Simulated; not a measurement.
# Bands, cutoff and cost in G0W0 for SnS2 (1T monolayer)

Aim: see how the G0W0 gap of SnS2 (1T monolayer) on PBE moves with empty bands and screening cutoff, and what each rung costs.

Method: G0W0 on PBE, plane waves, PAW; PAW set soft_1.

### 1. Set-up

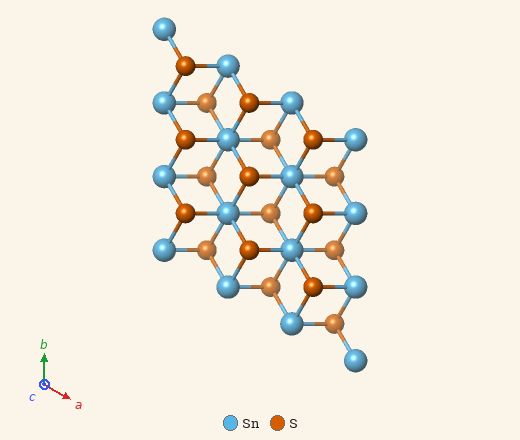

The starting structure, seen from above (tin blue, sulfur orange). 3×3×1 cells are drawn. Some periodic images of atoms are drawn too.

The cell holds 3 atoms: 1 Sn and 2 S. Cell: a = 3.667 Å, b = 3.667 Å, c = 29.100 Å, α = 90.0°, β = 90.0°, γ = 120.0°. Vacuum lies along c.

The structure was relaxed with PBE-D3(BJ). The runs that relaxed it are not among those shown. The Coulomb interaction is cut off across the vacuum.

### 2. 180 empty bands, screening to 38 eV

Now the one-shot GW correction: screening in the RPA, then the self-energy of the levels asked for. This step takes PAW set soft_1 files.

File input.yaml:

```yaml
crystal:
  lattice:
    - [3.6665370503, 0.0, 0.0]
    - [-1.8332685251, 3.1753142295, 0.0]
    - [0.0, 0.0, 29.1]
  atoms:
    - { symbol: Sn, position: [0.0, 0.0, 0.5] }
    - { symbol: S, position: [0.3333333333, 0.6666666667, 0.5509605656] }
    - { symbol: S, position: [0.6666666667, 0.3333333333, 0.4490394344] }
  periodic: [true, true, false]
kpoints:
  mp_grid: { grid: [6, 6, 1] }
hamiltonian:
  xc: pbe
  pseudopotentials: { kind: paw, paw: { folder: soft_1 } }
scf:
  occupations: { method: fixed }
gw:
  n_empty_bands: 180
  ecut_chi: 38
  qp_bands: [v2, c2]
  qp_kpoints: band_edges
  screening: { model: contour_deformation }
```

Started as:

```bash
$ dft run input.yaml --threads 3 --pin off --max-ram 92160MiB --backend cuda --events-out ev --progress --plain --runs-dir out --devices 1 --max-vram 13GiB
```

Numbers of over 12 decimals in the logs are rounded to 6 here.

Output:

```text
GPUs: using 1 of 1 available (devices: 1).
Engine: dft, x86_64-unknown-linux-gnu
Pseudopotentials: kind: paw
Pseudopotential: Sn, paw, valence charge 14, recommended cutoff 420 eV (normal), soft_1/Sn.paw
Pseudopotential: S, paw, valence charge 6, recommended cutoff 420 eV (normal), soft_1/S.paw
Functional definition: PBE
  parameter kappa = 0.804
  parameter beta = 0.066725
  exchange = pbe_x(kappa = kappa, mu = beta*pi^2/3)
  correlation = pbe_c(beta = beta)
device memory: the entry about to start is reckoned to put 2.1 GiB on a device that reports 40.9 GiB free (of which the cap on the GPU budget leaves the run 13.0 GiB)
GPU FFT provider: cuFFT
GPU libraries: cuBLAS 13.8.2, cuFFT 12.4.0, cuSOLVER 12.3.4
Crystal: 3 atoms, lattice volume = 338.794 Å³
Basis set: ecut = 420 eV, 6577 PW (Γ)
Bands: 17, of which v1, the nominal top of the filled ones, is band 13 counted from 1 (12 counted from 0)
Symmetry: 12 space group operations
Space group: P-3m1 (ITA 164), of the structure as read, at distance tolerance 7.0e-5 Å
k-points: 7 of 36
Non-local potential: Sn, projectors of the file, l = 0: 2, l = 1: 2, l = 2: 2, l = 3: 1
Non-local potential: S, projectors of the file, l = 0: 2, l = 1: 2, l = 2: 1
PAW form: soft (Blöchl's): semilocal exchange-correlation on the pseudo side does not see the compensation charge
PAW one-centre angular grid: Sn, 590 points (default); XC on 64 Gauss nodes
PAW one-centre angular grid: S, 110 points (default); XC on 64 Gauss nodes
Initial density: superposition of atomic densities (neutral atoms: chi_scale 0, normalization atom)
Initial wavefunctions: pseudopotential atomic-orbital guess
GPU buffer pool allocated for 125000 grid points (all kernels)
GPU transforms: local potential and band sums: pruned to the plane-wave sphere, on 25×25×200
Functional: x = pbe(κ = 0.804, μ = 0.219515), c = pbe(β = 0.066725)
SCF iter   1: F=—  HF=-7830.068439 eV  |F-HF|=—  |Δ(HF+E_count)|=         —  Δρ=1.82e-2  dr2=1.80e0  ethr=3.10e-3  ⟨swp⟩=7.9  Hψ=771  notcnv=0  defer=13
preconditioner: auto → none  [insulator: Δε(μ)=2.060 eV  Ē_g=15.623 eV  n_scr=16 (ndim 8)  ℏωp=10.3 eV  f_vac=0.760  ε∞_Penn≈1.4]
SCF iter   2: F=—  HF=-7829.626850 eV  |F-HF|=—  |Δ(HF+E_count)|=   4.42e-1  Δρ=8.57e-3  dr2=3.86e-1  ethr=3.10e-3  ⟨swp⟩=5.0  Hψ=387  notcnv=0  defer=13
SCF iter   3: F=—  HF=-7829.549824 eV  |F-HF|=—  |Δ(HF+E_count)|=   7.70e-2  Δρ=4.37e-3  dr2=6.65e-2  ethr=1.48e-3  ⟨swp⟩=4.6  Hψ=276  notcnv=0  defer=13
SCF iter   4: F=—  HF=-7829.543097 eV  |F-HF|=—  |Δ(HF+E_count)|=   6.73e-3  Δρ=1.82e-3  dr2=7.66e-3  ethr=2.56e-4  ⟨swp⟩=3.7  Hψ=281  notcnv=0  defer=13
SCF iter   5: F=—  HF=-7829.543162 eV  |F-HF|=—  |Δ(HF+E_count)|=   6.44e-5  Δρ=3.37e-4  dr2=2.68e-4  ethr=2.94e-5  ⟨swp⟩=3.6  Hψ=202  notcnv=0  defer=14
SCF iter   6: F=—  HF=-7829.543259 eV  |F-HF|=—  |Δ(HF+E_count)|=   9.77e-5  Δρ=6.15e-5  dr2=9.69e-6  ethr=1.03e-6  ⟨swp⟩=2.7  Hψ=261  notcnv=0  defer=13
SCF iter   7: F=—  HF=-7829.543263 eV  |F-HF|=—  |Δ(HF+E_count)|=   3.67e-6  Δρ=2.77e-5  dr2=2.57e-6  ethr=3.73e-8  ⟨swp⟩=3.1  Hψ=271  notcnv=0  defer=14
SCF iter   8: F=—  HF=-7829.543262 eV  |F-HF|=—  |Δ(HF+E_count)|=   1.17e-6  Δρ=1.12e-5  dr2=3.70e-7  ethr=9.87e-9  ⟨swp⟩=2.6  Hψ=237  notcnv=0  defer=13
SCF iter   9: F=-7829.543262 eV  HF=-7829.543262 eV  |F-HF|=1.76e-8  |Δ(HF+E_count)|=   2.14e-7  Δρ=2.36e-6  dr2=1.65e-8  ethr=3.85e-10  ⟨swp⟩=16.7  Hψ=908  notcnv=0
SCF 1 converged in 9 iterations: F = -7829.543262 eV  dr2 = 1.65e-8
  greatest PAW one-centre occupation: 0.993 electrons in one spin orbital (limit 2), on the Sn atom at site 0 (counted from 0), in its partial waves of l = 2
device memory: the entry about to start is reckoned to put 2.7 GiB on a device that reports 40.8 GiB free (of which the cap on the GPU budget leaves the run 13.0 GiB)
NSCF: frozen V_eff on 7 k-points
the band table was solved once the SCF had ended and its energy, with any forces and stress, was formed, with the checks that follow a solve (1130 applications of the Hamiltonian). They found nothing against the state; the energy, forces and stress were not computed again (output.eigenvalues in the input reference)
device memory: the entry about to start is reckoned to put 4.3 GiB on a device that reports 38.6 GiB free (of which the cap on the GPU budget leaves the run 13.0 GiB)
NSCF: frozen V_eff on 7 k-points
G₀W₀ screening: q 1/7
[... further progress lines ...]
SCF converged after 9 iterations
Free energy (F): -7829.543262 eV
Harris-Foulkes:  -7829.543262 eV  (|F-HF|=1.76e-8)
Internal energy: -7829.543262 eV  (E = F + TS)
E sigma→0 (E₀):  -7829.543262 eV
Fermi energy:    -6.770208 eV
--- Per-component energies (eV) ---
  E_band       = -458.767656
  E_kinetic    = 378.613692
  E_local      = -32661.794450  (includes V_loc(G=0)·N_el)
  E_nonlocal   = 214.307781
  E_hartree    = 16100.180004
  E_xc         = -302.105708
  E_vxc        = -243.763001  (∫ρ·V_xc dr)
  E_paw        = -5589.121788  (= ΣΔE_a)
  E_vpaw       = -346.503970  (= ΣTr[D̂ρ^β])
  E_aug_tail   = 0.000294  (compensation charges beyond the density's cutoff)
  E_ewald      = 14030.376912
  E_smearing   = -0.000000  (= −TS)
  E_closure    = -0.000000  (closes the sum)
  Σ components = -7829.543262   (vs F -7829.543262, Δ=0.00e0)
--- Band table (eV; the first three rows and the last of 7) ---
  k-point 0: bands = [... 9 lower, -7.2344, -7.2344, -6.8573, -6.8573, -4.3409, -2.9107, -1.3065, -1.3065]
  k-point 1: bands = [... 9 lower, -7.8802, -7.8319, -7.4901, -6.7702, -3.8200, -2.0743, -1.1088, -0.7317]
  k-point 2: bands = [... 9 lower, -8.7779, -8.6638, -7.2879, -6.9260, -4.6829, -1.8231, -0.5612, -0.1576]
  k-point 6: bands = [... 9 lower, -10.2946, -9.8862, -7.4117, -7.4117, -4.1041, -0.6362, -0.6362, 0.7779]
--- G₀W₀: contour deformation, 6 samples at zero and on the imaginary axis and 3 off it, 36 q-points, 180 empty bands' worth ---
  eigenvalues of the whole cell's RPA ε∞ on this k-mesh (on a slab, of 1 + 4πα/V) = 1.1577, 2.4944, 2.4944; static W/v taken at q = 0 is 0.588373
  bands read: the sum over 193 bands ends inside a degenerate multiplet in 1 slot, whose members it reads at an even weight; the widest, k=6: bands 193 to 194 (counted from 1) at 1/2 each
  gw.qp_kpoints: band_edges: 7 of 7 stored k-points solved, in 1 pass; an edge of the gap read off the rows below is read off those points alone
    ik  band        ε_KS         Σx   Σc(E_QP)       V_xc       Z   E_QP_lin       E_QP  E_QP is
     0    12     -6.8573   -18.2716     2.1088   -15.9131  0.7386    -7.1084    -7.1069  root
     0    13     -6.8573   -18.2716     2.1088   -15.9131  0.7386    -7.1084    -7.1069  root
     0    14     -4.3409   -11.2663    -2.7179   -15.0482  0.7805    -3.2548    -3.2768  root
     0    15     -2.9107    -7.9464    -3.4670   -12.3089  0.7872    -1.9986    -2.0153  root
     1    12     -7.4901   -17.4301     2.6819   -14.2977  0.7234    -7.9472    -7.9406  root
     1    13     -6.7702   -18.2135     2.1191   -15.8452  0.7396    -7.0207    -7.0193  root
     1    14     -3.8200   -11.7468    -2.8978   -15.8492  0.7609    -2.5763    -2.6154  root
     1    15     -2.0743    -7.8058    -3.5186   -12.2592  0.7784    -1.1228    -1.1395  root
     2    12     -7.2879   -17.8036     2.5942   -14.7898  0.7265    -7.7128    -7.7075  root
     2    13     -6.9260   -18.1496     2.1833   -15.6807  0.7366    -7.2136    -7.2116  root
     2    14     -4.6829   -10.6644    -2.7492   -14.5070  0.7692    -3.5639    -3.5895  root
     2    15     -1.8231    -7.7585    -3.5668   -12.2731  0.7816    -0.8525    -0.8754  root
     3    12     -7.2735   -17.8558     2.5468   -14.8904  0.7265    -7.6974    -7.6921  root
     3    13     -7.0252   -18.1382     2.2227   -15.6127  0.7348    -7.3303    -7.3280  root
     3    14     -5.1940   -10.5565    -2.5865   -14.1816  0.7721    -4.1351    -4.1555  root
     3    15     -1.9845    -7.5357    -3.5496   -12.0153  0.7727    -1.0491    -1.0545  root
     4    12     -7.5683   -17.4097     2.3074   -14.7292  0.7263    -7.9458    -7.9413  root
     4    13     -7.1046   -17.8279     2.4617   -14.9832  0.7318    -7.4917    -7.4877  root
     4    14     -3.8747   -11.7381    -2.9192   -15.8858  0.7547    -2.6016    -2.6463  root
     4    15     -1.1845    -7.7179    -3.7408   -12.5058  0.7931    -0.0938    -0.1374  root
     5    12     -7.6083   -17.4742     2.4428   -14.6307  0.7225    -8.0145    -8.0089  root
     5    13     -7.1242   -17.9491     2.4700   -15.0952  0.7297    -7.5122    -7.5081  root
     5    14     -4.3345   -11.2731    -2.7617   -15.1988  0.7603    -3.1365    -3.1705  root
     5    15     -1.0244    -7.7602    -3.7014   -12.4914  0.7799     0.0377     0.0054  root
     6    12     -7.4117   -17.7225     2.5303   -14.7856  0.7239    -7.8234    -7.8182  root
     6    13     -7.4117   -17.7225     2.5303   -14.7856  0.7239    -7.8234    -7.8182  root
     6    14     -4.1041   -11.1422    -2.9005   -15.2340  0.7562    -2.8732    -2.9129  root
     6    15     -0.6362    -7.7875    -3.7884   -12.6442  0.7755     0.4747     0.4321  root
```

Run time: 16 s. Hardware: 1 × NVIDIA H100 80GB HBM3 (shared by 6 runs) with 3 threads of AMD EPYC 7R13 (Zen 3), shared host; peak memory 1.3 GiB; 18 s of CPU time.

This step gave:

| Property | Result |
| --- | --- |
| bands summed | 193 |
| plane waves in the screening matrix | 167 |
| q-points in the mesh | 36 |
| G0W0 gap on the mesh | 2.864 eV |
| k of the valence top | 0, 0.1667, 0 |
| k of the conduction bottom | 0, -0.5, 0 |
| starting gap on the mesh | 1.576 eV |
| Z at the valence top | 0.7396 |
| Z at the conduction bottom | 0.7721 |
| least direct G0W0 gap on the computed points | 3.173 eV |

The gap on the mesh goes from 1.58 eV to 2.86 eV, a correction of +1.29 eV. Between the two edge states, bare exchange in place of the xc potential would open the gap by 5.99 eV, and correlation takes back 4.71 eV.

### 3. 450 empty bands, screening to 70 eV

Bands and screening cutoff are moved together, since each hides the error of the other.

Changes to input.yaml since step 2:

```diff
@@ -17,5 +17,6 @@
   occupations: { method: fixed }
+  convergence: { dr2_threshold: 1.0e-10 }
 gw:
-  n_empty_bands: 180
-  ecut_chi: 38
+  n_empty_bands: 450
+  ecut_chi: 70.0
   qp_bands: [v2, c2]
```

Output:

```text
GPUs: using 1 of 1 available (devices: 1).
[...]
GPU FFT provider: cuFFT
GPU libraries: cuBLAS 13.8.2, cuFFT 12.4.0, cuSOLVER 12.3.4
Crystal: 3 atoms, lattice volume = 338.794 Å³
Basis set: ecut = 420 eV, 6577 PW (Γ)
Bands: 17, of which v1, the nominal top of the filled ones, is band 13 counted from 1 (12 counted from 0)
[... 1 set-up line as in the run before ...]
[...]
k-points: 7 of 36
[...]
GPU buffer pool allocated for 125000 grid points (all kernels)
[...]
SCF iter   1: F=—  HF=-7830.068439 eV  |F-HF|=—  |Δ(HF+E_count)|=         —  Δρ=1.82e-2  dr2=1.80e0  ethr=3.10e-3  ⟨swp⟩=7.9  Hψ=771  notcnv=0  defer=13
[...]
SCF iter  11: F=-7829.543262 eV  HF=-7829.543262 eV  |F-HF|=5.46e-11  |Δ(HF+E_count)|=  2.74e-10  Δρ=1.20e-7  dr2=5.97e-11  ethr=1.00e-12  ⟨swp⟩=16.9  Hψ=903  notcnv=0
SCF 1 converged in 11 iterations: F = -7829.543262 eV  dr2 = 5.97e-11
[...]
NSCF: frozen V_eff on 7 k-points
[...]
G₀W₀ screening: q 1/7
[... further progress lines ...]
SCF converged after 11 iterations
Free energy (F): -7829.543262 eV
[...]
Internal energy: -7829.543262 eV  (E = F + TS)
E sigma→0 (E₀):  -7829.543262 eV
Fermi energy:    -6.770367 eV
[...]
--- Band table (eV; the first three rows and the last of 7) ---
  k-point 0: bands = [... 9 lower, -7.2345, -7.2345, -6.8574, -6.8574, -4.3411, -2.9108, -1.3067, -1.3067]
  k-point 1: bands = [... 9 lower, -7.8803, -7.8320, -7.4902, -6.7704, -3.8202, -2.0745, -1.1090, -0.7319]
  k-point 2: bands = [... 9 lower, -8.7781, -8.6639, -7.2881, -6.9261, -4.6830, -1.8233, -0.5613, -0.1578]
  k-point 6: bands = [... 9 lower, -10.2948, -9.8864, -7.4118, -7.4118, -4.1043, -0.6364, -0.6364, 0.7778]
[...]
0    12     -6.8574   -18.2716     1.8323   -15.9131  0.7305    -7.3906    -7.3836  root
     0    13     -6.8574   -18.2716     1.8323   -15.9131  0.7305    -7.3906    -7.3836  root
     0    14     -4.3411   -11.2663    -3.0014   -15.0483  0.7745    -3.5499    -3.5605  root
     0    15     -2.9108    -7.9464    -3.6913   -12.3089  0.7840    -2.2311    -2.2397  root
     1    12     -7.4902   -17.4302     2.4317   -14.2977  0.7182    -8.2076    -8.1910  root
     1    13     -6.7704   -18.2135     1.8369   -15.8452  0.7315    -7.3084    -7.3017  root
     1    14     -3.8202   -11.7468    -3.2290   -15.8492  0.7544    -2.9284    -2.9468  root
     1    15     -2.0745    -7.8058    -3.7603   -12.2593  0.7752    -1.3723    -1.3813  root
[...]
6    12     -7.4118   -17.7225     2.2853   -14.7857  0.7179    -8.0775    -8.0633  root
     6    13     -7.4118   -17.7225     2.2853   -14.7857  0.7179    -8.0775    -8.0633  root
     6    14     -4.1043   -11.1423    -3.2148   -15.2340  0.7501    -3.2086    -3.2273  root
     6    15     -0.6364    -7.7876    -4.0478   -12.6443  0.7710     0.1932     0.1725  root
```

Elapsed: 23 s, on 1 × NVIDIA H100 80GB HBM3 (shared by 6 runs) with 3 threads; peak memory 1.8 GiB.

Numbers from this step:

| Item | Value |
| --- | --- |
| bands summed | 463 |
| plane waves in the screening matrix | 477 |
| q-points in the mesh | 36 |
| G0W0 gap on the mesh | 2.857 eV |
| k of the valence top | 0, 0.1667, 0 |
| k of the conduction bottom | 0, -0.5, 0 |
| starting gap on the mesh | 1.576 eV |
| Z at the valence top | 0.7315 |
| Z at the conduction bottom | 0.7670 |
| least direct G0W0 gap on the computed points | 3.149 eV |

Against the run with 6×6×1 mesh, 180 empty bands, screening to 38 eV, PAW set soft_1 files, the gap moves by −0.007 eV.

### 4. Side by side

Times are wall times on 1 × NVIDIA H100 80GB HBM3 (shared by 6 runs) with 3 threads of AMD EPYC 7R13 (Zen 3), shared host, good to a factor of about two.

| mesh | files | frequency | bands summed | cutoff (eV) | start (eV) | G0W0 (eV) | time | host memory (GiB) |
| --- | --- | --- | --- | --- | --- | --- | --- | --- |
| 6×6×1 | PAW set soft_1 | contour deformation | 193 | 38 | 1.576 | 2.864 | 16 s | 1.3 |
| 6×6×1 | PAW set soft_1 | contour deformation | 463 | 70 | 1.576 | 2.857 | 23 s | 1.8 |

The parts of the quasiparticle energy at the two band edges (eV; QP = start + Σx + Σc − Vxc):

| run | edge | start | Σx | Σc | Vxc | Z | QP |
| --- | --- | --- | --- | --- | --- | --- | --- |
| 193 bands | valence top | -6.77 | -18.21 | 2.12 | -15.85 | 0.74 | -7.02 |
| 193 bands | conduction bottom | -5.19 | -10.56 | -2.59 | -14.18 | 0.77 | -4.16 |
| 463 bands | valence top | -6.77 | -18.21 | 1.84 | -15.85 | 0.73 | -7.30 |
| 463 bands | conduction bottom | -5.19 | -10.56 | -2.88 | -14.18 | 0.77 | -4.44 |

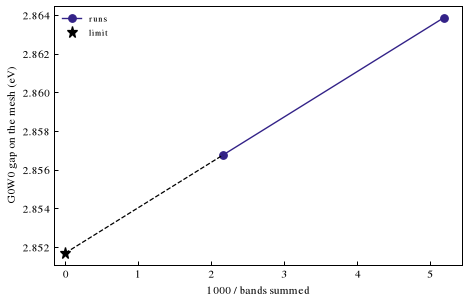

The gap against one over the number of bands; the dashed line carries the two highest rungs to the limit.

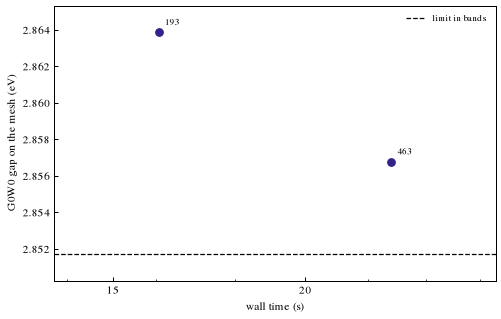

Result against wall time.

### 5. Summary of results

- 193 bands, 38 eV: 2.864 eV
- 463 bands, 70 eV: 2.857 eV
- estimated limit in bands and cutoff: 2.85 eV
- mesh and start: 6×6×1, PBE

In words: A line in one over the bands through the two rungs gives 2.85 eV, −0.01 eV from the top rung; with two points alone it is an unchecked estimate. The rungs stand 0.01 eV (193 bands) and 0.01 eV (463 bands) from it. From 193 to 463 bands the gap moves by −0.01 eV. Σc changes by −0.28 eV at the valence top and −0.29 eV at the conduction bottom, so the levels themselves move more than the gap between them. The mesh in the plane is coarse for a sheet; gap and any exciton binding can still move on denser ones. The many-body steps are scalar-relativistic: spin-orbit coupling is not in them.

[Paths, hosts, dates, memory and timing lines, banners, echoed tables and standing remarks are left out of the program output.]

[Logs are printed without paths, hosts, clocks, repeated set-up lines and the standing remarks that a program may print on its own settings, such as how far it seeks lower states.]

[Runs of the session that timed out or met a known fault of the program may be left out.]

[Cells called generated may have been cut or substituted from an entry of the Crystallography Open Database or the Materials Project.]

[Hosts, paths, dates, database ids (printed as entryN), source tags and the programs' standing remarks are cut or masked in the printed files.]
